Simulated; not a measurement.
# LuPdO2 in the infinite layer structure: trends of the computed U, part 3 of 3

Aim: see how the computed U of Pd in LuPdO2 in the infinite layer structure follows the conditions that the steps change.

functionals named at each step; plane waves, U on orthogonalised atomic orbitals unless named otherwise, collinear spin, no spin–orbit coupling.

So far, computed U (eV): step 3 (PBE, q-mesh 2×2×2, isotropic strain to volume × 1.04, PBE+U(LR)) 5.79; step 12 (PBE, q-mesh 2×2×2, from U = 4.5 eV, PBE+U(LR)) 6.31; step 13 (LDA, q-mesh 2×2×2, LDA+U(LR)) 5.94; step 14 (PBEsol, q-mesh 2×2×2, PBEsol+U(LR)) 5.90; step 15 (PBE, q-mesh 2×2×2, isotropic strain to volume × 0.92, PBE+U(LR)) 6.00.

## 16. PBE, q-mesh 2×2×2, 0.25 holes a magnetic atom

Level of this step: PBE with U on Pd d by linear response, ortho-atomic projectors.

Added charge changes the screening, and the filling of the shell where it goes there.

input.yaml

```yaml
crystal:
  lattice:
    - [4.014962564, 0.0, 0.0]
    - [0.0, 4.014962564, 0.0]
    - [0.0, 0.0, 2.92859462]
  atoms:
    - { symbol: Lu, position: [0.5, 0.5, 0.5] }
    - { symbol: Pd, position: [0.0, 0.0, 0.0] }
    - { symbol: O, position: [0.5, 0.0, 0.0] }
    - { symbol: O, position: [0.0, 0.5, 0.0] }
total_charge: 0.25
kpoints:
  mp_grid: { grid: [6, 6, 6] }
hamiltonian:
  xc: pbe
  hubbard:
    sites: [{ species: Pd, l: d, u_eff: linear-response }]
    projectors: ortho-atomic
    lr: { qmesh: [2, 2, 2] }
scf:
  occupations: { method: fermi_dirac, width: 0.1 }
output:
  eigenvalues: true
magnetization:
  spin_polarized: false
```

Started as:

```
dft run input.yaml --threads 4 --pin off --max-ram 8192MiB --backend cpu --events-out ev --progress --plain --runs-dir out
```

Numbers of over 12 decimals in the logs are rounded to 6 here.

What it wrote:

```text
[...]
LR-U cycle 1: input U_eff = [0.000] eV
Crystal: 4 atoms, lattice volume = 47.209 Å³
Basis set: ecut = 420 eV, 929 PW (Γ)
Bands: 33, of which v1, the nominal top of the filled ones, is band 27 counted from 1 (26 counted from 0)
Symmetry: 16 space group operations
[...]
k-points: 40 of 216
[...]
k-point 0: bands = [... 23 lower, 14.5107, 14.5107, 14.8059, 15.2921, 16.6965, 17.2503, 19.5549, 22.0155, ... 2 higher]
  k-point 1: bands = [... 23 lower, 14.3369, 14.4154, 14.4154, 14.4403, 16.7353, 18.6543, 20.3060, 22.1613, ... 2 higher]
  k-point 2: bands = [... 23 lower, 13.1629, 14.2924, 14.2924, 14.9172, 16.7882, 21.5188, 22.1262, 22.3911, ... 2 higher]
  k-point 39: bands = [... 23 lower, 15.9545, 15.9545, 16.3033, 17.2944, 18.2579, 20.7244, 20.7244, 21.8190, ... 2 higher]
Occupation matrices written to <dir>
[key lines of the parts left out:]
SCF converged after 12 iterations
Free energy (F): -22844.081679 eV
Fermi energy:    18.444793 eV
```

Wall time 29 s (4 threads of Arm Neoverse V2, shared host); peak memory 0.44 GiB; 1.9 min of CPU time.

Site by site:

```csv
site,electrons,χ₀ (1/eV),χ (1/eV),U (eV)
Pd2,8.887,-0.4214,-0.1211,5.88
```

For Pd2 the on-site elements alone give 1/χ₀ − 1/χ = 5.88 eV, the inverses of the full matrices 5.80 eV, and the program reports 5.88 eV, after an interpolation towards a dense mesh that it makes on unshifted meshes and on single cells of several shells. The state, moments and gap printed next belong to the closing SCF at this U.

This step gave:

| Item | Value |
| --- | --- |
| magnetization | 0 μB |
| final state | non-magnetic |

U on Pd is 5.88 eV here against 5.92 eV (-0.8 %) in the run that differs in the filling alone (PBE, q-mesh 2×2×2, 0.25 electrons a magnetic atom), at 1.0 times its CPU time.

Spin is switched off in this run, so a non-magnetic state is imposed, not found.

## 17. PBE, q-mesh 2×2×2, no spin

The response belongs to the state on which it is measured, so another spin state can give another U.

input.yaml: that of step 16 with these lines changed.

```diff
@@ -10,3 +10,2 @@
     - { symbol: O, position: [0.0, 0.5, 0.0] }
-total_charge: 0.25
 kpoints:
@@ -20,3 +19,3 @@
 scf:
-  occupations: { method: fermi_dirac, width: 0.1 }
+  occupations: { method: fermi_dirac, width: 0.05 }
 output:
```

What it wrote:

```text
[...]
LR-U cycle 1: input U_eff = [0.000] eV
Crystal: 4 atoms, lattice volume = 47.209 Å³
Basis set: ecut = 420 eV, 929 PW (Γ)
Bands: 33, of which v1, the nominal top of the filled ones, is band 28 counted from 1 (27 counted from 0)
Symmetry: 16 space group operations
[...]
k-points: 40 of 216
[...]
k-point 0: bands = [... 24 lower, 14.5011, 14.7635, 15.2508, 16.6961, 17.2392, 19.5218, 21.9167, 22.1265, ... 1 higher]
  k-point 1: bands = [... 24 lower, 14.3884, 14.4167, 14.4167, 16.7366, 18.6445, 20.2718, 22.1046, 22.8457, ... 1 higher]
  k-point 2: bands = [... 24 lower, 14.2967, 14.2967, 15.0553, 16.7920, 21.4735, 22.0458, 22.3779, 24.1945, ... 1 higher]
  k-point 39: bands = [... 24 lower, 16.0082, 16.4385, 17.4297, 18.1508, 20.6999, 20.6999, 21.8551, 22.2816, ... 1 higher]
Occupation matrices written to <dir>
[key lines of the parts left out:]
SCF converged after 13 iterations
Free energy (F): -22839.437297 eV
Fermi energy:    18.728461 eV
```

It took 29 s on 4 threads; peak memory 0.45 GiB; 1.9 min of CPU time.

Site by site:

```csv
site,electrons,χ₀ (1/eV),χ (1/eV),U (eV)
Pd2,8.953,-0.3906,-0.1181,5.85
```

For Pd2 the on-site elements alone give 1/χ₀ − 1/χ = 5.91 eV, the inverses of the full matrices 5.70 eV, and the program reports 5.85 eV, after an interpolation towards a dense mesh that it makes on unshifted meshes and on single cells of several shells. The state, moments and gap printed next belong to the closing SCF at this U.

This step gave:

| Item | Value |
| --- | --- |
| magnetization | 0 μB |
| final state | non-magnetic |

U on Pd is 5.85 eV here against 5.85 eV (+0.0 %) in the run that differs in the spin state alone (PBE, q-mesh 2×2×2), at 0.54 times its CPU time.

Spin is switched off in this run, so a non-magnetic state is imposed, not found.

## 18. Side by side

```
                                                 run  k-mesh  state of the response  U(Pd) (eV)  largest moment at that U (μB)  CPU time
PBE, q-mesh 2×2×2, isotropic strain to volume × 1.04   6×6×6      spin switched off        5.79                              -   1.8 min
PBE, q-mesh 2×2×2, isotropic strain to volume × 1.08   6×6×6      spin switched off        5.72                              -   2.1 min
                    PBE, q-mesh 2×2×2, from U = 3 eV   6×6×6      spin switched off        6.16                              -   1.8 min
   PBE, q-mesh 2×2×2, 0.25 electrons a magnetic atom   6×6×6      spin switched off        5.92                              -   1.8 min
                  PBE, q-mesh 2×2×2, from U = 1.5 eV   6×6×6      spin switched off        6.01                              -   1.8 min
PBE, q-mesh 2×2×2, isotropic strain to volume × 0.96   6×6×6      spin switched off        5.91                              -   1.8 min
                                   PBE, q-mesh 2×2×2   6×6×6    no starting moments        5.85                           0.00   3.5 min
                                r²SCAN, q-mesh 2×2×2   6×6×6      spin switched off        5.71                              -   3.9 min
                    PBE, q-mesh 2×2×2, from U = 6 eV   6×6×6      spin switched off        6.45                              -   1.8 min
                  PBE, q-mesh 2×2×2, from U = 4.5 eV   6×6×6      spin switched off        6.31                              -   1.8 min
                                   LDA, q-mesh 2×2×2   6×6×6      spin switched off        5.94                              -   1.9 min
                                PBEsol, q-mesh 2×2×2   6×6×6      spin switched off        5.90                              -   1.9 min
PBE, q-mesh 2×2×2, isotropic strain to volume × 0.92   6×6×6      spin switched off        6.00                              -   1.8 min
       PBE, q-mesh 2×2×2, 0.25 holes a magnetic atom   6×6×6      spin switched off        5.88                              -   1.9 min
                          PBE, q-mesh 2×2×2, no spin   6×6×6      spin switched off        5.85                              -   1.9 min
```

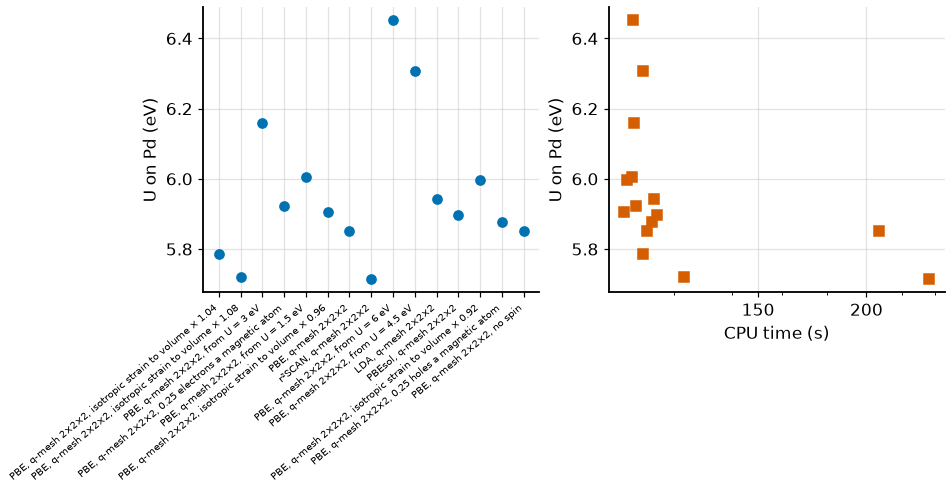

Computed U by run, and against cost.

## 19. Outcome

```json
{
  "range of U(Pd) over these recipes": "5.71 to 6.45 eV"
}
```

Linear response puts U for Pd in LuPdO2 in the infinite layer structure at 5.9 eV (PBE, q-mesh 2×2×2), and the recipes tried spread from 5.7 to 6.5 eV. U moves by -0.017 eV for each per cent of volume on average. U out against U in: 6.01 at 1.5, 6.16 at 3, 6.31 at 4.5 and 6.45 at 6 eV; they do not meet in this range. The magnetic states on which the responses were measured: spin switched off and no starting moments; 3 starts finished among the 3 run to choose the order. Where spin is off, a magnetic state at the computed U was not tried and could lie lower. The cell was built from a prototype and relaxed; a distortion that needs a larger cell, or another structure that the compound may prefer, is not captured.

[Logs and program files are shortened in this print: banners, set-up blocks, solver, clock and traceback lines can be left out without a mark of their own.]

[Logs are printed without paths, hosts, clocks, repeated set-up lines and the standing remarks that a program may print on its own settings, such as how far it seeks lower states.]

[Hosts, paths, dates, database ids (printed as entryN), source tags and the programs' standing remarks are cut or masked in the printed files.]

[Where a cell is said to come from a database of computed structures, the database is the Materials Project.]
